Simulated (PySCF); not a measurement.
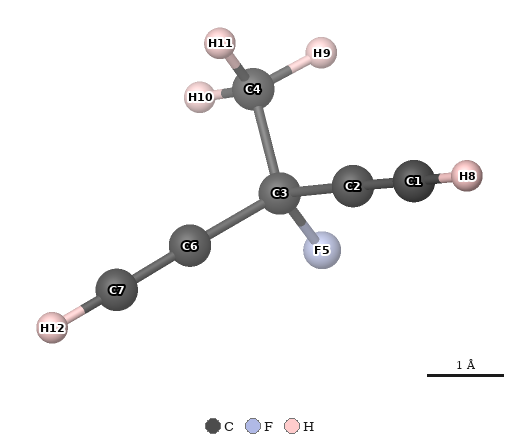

Figure 1. The input geometry (ball-and-stick view, seen at a tilt; atoms are numbered from 1 in the order of the input). Bond lengths as drawn: C–C 1.20 to 1.53 Å, C–F 1.40 Å and C–H 1.05 to 1.09 Å.

C$_{6}$H$_{5}$F: excited-state calculation

The run: excited-state calculation of C$_{6}$H$_{5}$F, SMILES C#CC(C)(F)C#C. Method and program: TDDFT PBE0/def2-SVPD, vertical, gas phase, core orbitals frozen in the response (PySCF 2.14.0).

The geometry comes from this level: GFN2-xTB. It belongs to a series of runs on one base structure; here: constitutional isomer.

The program's output
```
coarse grid: 10704 points
cycle   1  E = -330.5878577855  dE =  9.328e-01  |g| = 6.114e-01  |ddm| = 1.050e+01
cycle   2  E = -330.5451754140  dE =  4.268e-02  |g| = 8.067e-01  |ddm| = 2.743e+00
cycle   3  E = -330.6596085871  dE = -1.144e-01  |g| = 1.766e-01  |ddm| = 1.284e+00
cycle   4  E = -330.6659326065  dE = -6.324e-03  |g| = 7.379e-02  |ddm| = 3.147e-01
cycle   5  E = -330.6671439529  dE = -1.211e-03  |g| = 2.425e-02  |ddm| = 1.333e-01
cycle   6  E = -330.6672668615  dE = -1.229e-04  |g| = 4.141e-03  |ddm| = 3.984e-02
cycle   7  E = -330.6672707197  dE = -3.858e-06  |g| = 7.669e-04  |ddm| = 1.239e-02
final grid: 105712 points
cycle   8  E = -330.7185984781  dE = -2.989e-05  |g| = 6.487e-03  |ddm| = 1.638e-01
cycle   9  E = -330.7185912524  dE =  7.226e-06  |g| = 9.189e-03  |ddm| = 2.603e-02
cycle  10  E = -330.7186075557  dE = -1.630e-05  |g| = 1.775e-03  |ddm| = 1.251e-02
cycle  11  E = -330.7186081798  dE = -6.241e-07  |g| = 6.244e-04  |ddm| = 3.052e-03
cycle  12  E = -330.7186082741  dE = -9.431e-08  |g| = 1.340e-04  |ddm| = 9.676e-04
cycle  13  E = -330.7186082779  dE = -3.745e-09  |g| = 3.118e-05  |ddm| = 2.900e-04
cycle  14  E = -330.7186082781  dE = -2.353e-10  |g| = 7.082e-06  |ddm| = 8.565e-05
```

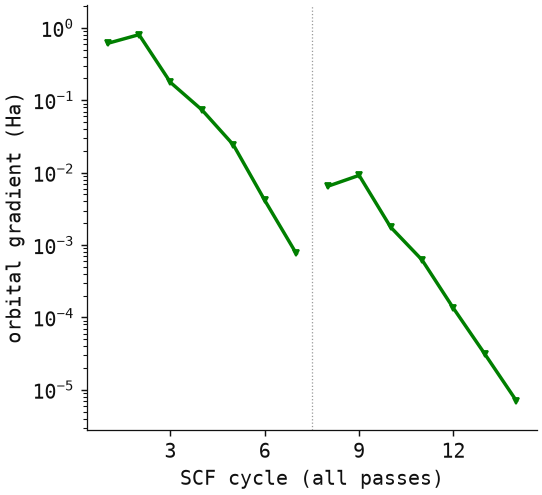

Figure 2. Convergence of the self-consistent field: orbital gradient against the SCF cycle. The dotted line marks the change from a coarse to the final integration grid. The first 7 cycles use a coarse grid, the final grid takes over at cycle 8, and the field converges after 14 cycles in all.

```
converged SCF energy = -330.7186082781

Static polarisability (au): isotropic 67.590, principal 51.791 66.865 84.115

Singlet excitations
state   eV       nm        f      main configurations
  1   5.9940    206.8   0.00476   H->L 0.75, H-2->L 0.15
  2   6.2391    198.7   0.00194   H-1->L 0.84
  3   6.4862    191.2   0.01396   H-2->L 0.58, H->L+1 0.24
  4   6.8353    181.4   0.00972   H-2->L+1 0.51, H->L+1 0.31
  5   6.8874    180.0   0.00468   H-3->L 0.49, H-1->L+1 0.28, H->L+3 0.14
  6   7.1901    172.4   0.00422   H-3->L+1 0.51, H->L+3 0.14, H-1->L+1 0.12
  7   7.7415    160.2   0.02086   H->L+2 0.55, H->L+1 0.20, H-2->L+1 0.11
  8   7.9222    156.5   0.05343   H->L+3 0.38, H-3->L 0.30, H-1->L+1 0.12

Triplet excitations (Tamm-Dancoff, eV): 5.0486 5.3092 5.5144
```

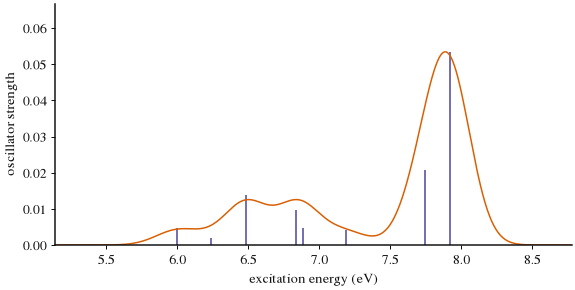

Figure 3. Computed excitations as sticks (degenerate states added up, dark ones marked on the axis), with a Gaussian envelope of 0.35 eV full width at half maximum, scaled to the tallest. Of the 8 states the lowest lies at 5.99 eV (f = 0.005); the strongest line is at 7.92 eV, or 157 nm (f = 0.053).

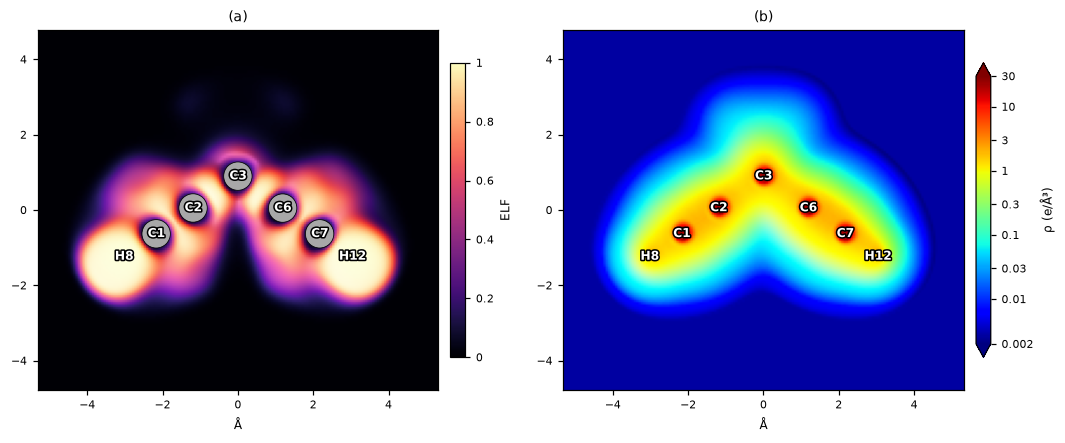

Figure 4. (a) ELF; (b) electron density on the plane of atoms C2, C3 and C6. Grey discs, where drawn, cover atomic cores. Atoms in the plane: C and H. C–C (1.20 Å): ρ is about 2.7 e/Å³ halfway; the ELF peaks at about 0.80 between the atoms; a double or triple bond.

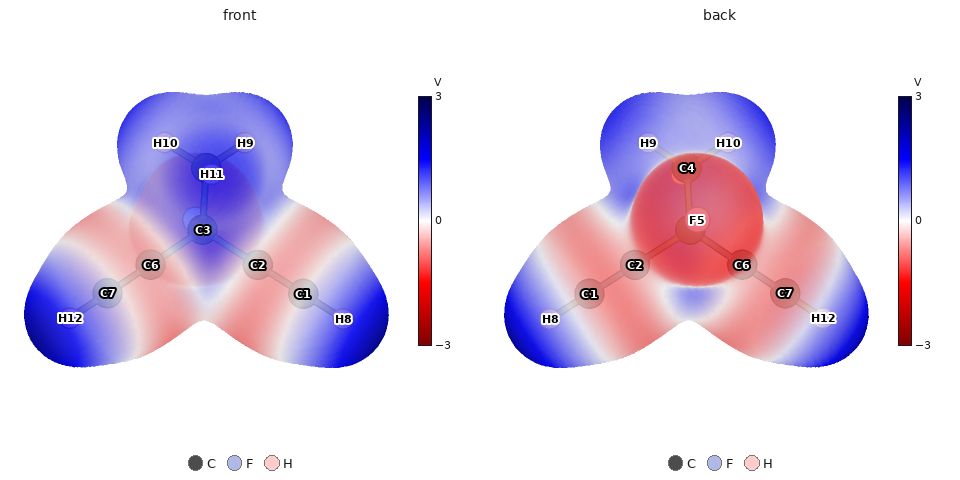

Figure 5. The electrostatic potential painted on the density surface at 0.004 e/bohr³, seen face on and from behind; the colour scale runs from red (negative) to blue (positive). Its dipole moment is 2.00 D.

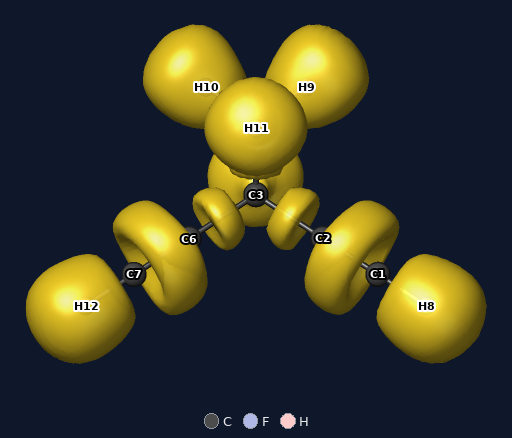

Figure 6. Isosurface of the electron localisation function at 0.75 (yellow), seen face on. Only the valence region is drawn (cores and ρ < 0.01 e/Å³ removed). Values along some short contacts: C–C (1.20 Å): the ELF peaks at about 0.80 between the atoms (a multiple bond by its length, whose ELF region spreads away from the axis). C–F (1.40 Å): the ELF peaks at about 0.85 between the atoms (a polar covalent bond).

This output came from the following input.

The input
```
{"job": {"kind": "uv", "xc": "PBE0", "basis": "def2-SVPD", "nstates": 8, "ntriplets": 3}, "charge": 0, "multiplicity": 1}
C      2.247731     0.010753    -1.093510
C      1.214349    -0.191213    -0.525770
C     -0.037483    -0.460613     0.175170
C     -1.237380    -0.332425    -0.766328
F     -0.007029    -1.774115     0.661060
C     -0.156640     0.452801     1.307712
C     -0.255166     1.178500     2.253553
H      3.147860     0.199896    -1.598363
H     -1.128777    -1.034149    -1.590768
H     -2.151466    -0.556648    -0.220356
H     -1.289711     0.680155    -1.158231
H     -0.345091     1.826373     3.073934
```

The first line tells a small driver script what to run in PySCF; the rest is the geometry in Å.

Launch command:
```bash
OMP_NUM_THREADS=1 python <driver script> task.json out
```

Results in brief

- outcome: converged
- total energy: −330.718608 hartree
- HOMO: −8.20 eV
- LUMO: −0.48 eV
- dipole moment: 2.00 D
- mean polarisability: 67.59 a.u.
- lowest singlet excitation: 5.99 eV
- hardware: 1 CPU thread, shared host
- wall time: 52 s
- peak memory: 0.72 GiB

Hardware used: one thread of Arm Neoverse N1. The machine was shared with other jobs.
